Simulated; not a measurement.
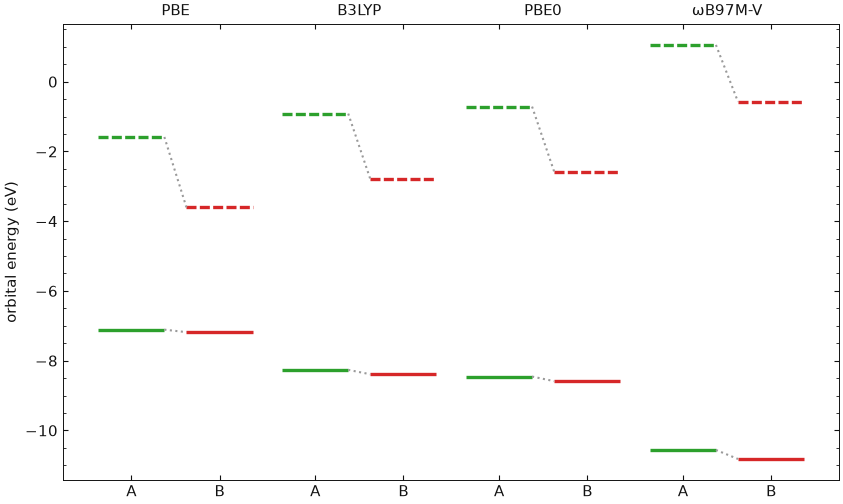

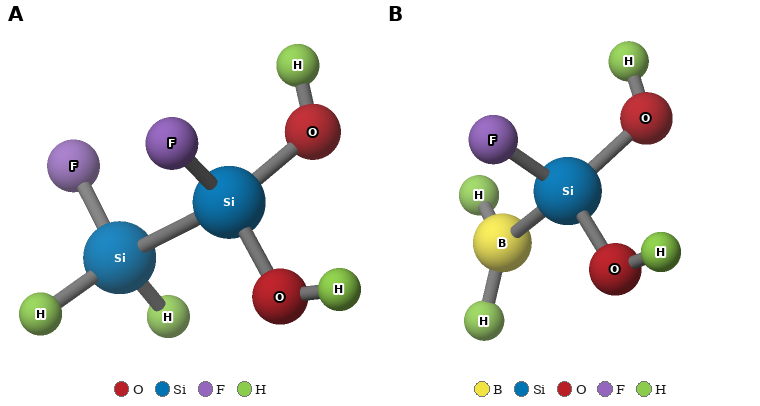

One change: A, Si₂H₄O₂F₂ (SMILES O[Si](O)(F)[SiH2]F), becomes B, BSiH₄O₂F (SMILES B[Si](O)(O)F). SiH₂F (bound through Si) on Si is replaced by BH₂. HOMO (solid) and LUMO (dashed) computed in def2-TZVPP at PBE0-D4/def2-TZVP geometries, both minima by their frequencies, gas phase. Empty levels above zero depend strongly on the basis.

> What does the change do to HOMO and LUMO?

PBE: the HOMO falls by 0.07 eV, the LUMO falls by 2.02 eV, and the separation goes from 5.53 to 3.58 eV. B3LYP: the HOMO falls by 0.13 eV, the LUMO falls by 1.88 eV, and the separation goes from 7.35 to 5.60 eV. PBE0: the HOMO falls by 0.13 eV, the LUMO falls by 1.86 eV, and the separation goes from 7.74 to 6.01 eV. ωB97M-V: the HOMO falls by 0.26 eV, the LUMO falls by 1.63 eV, and the separation goes from 11.62 to 10.24 eV.

> Do the functionals agree on the effect?

They agree on the direction for both levels; the HOMO shift lies between −0.26 and −0.07 eV and the LUMO shift between −2.02 and −1.63 eV, while the separations themselves differ by up to 6.7 eV between functionals.

Known limits of this run: one conformer of each flexible molecule.
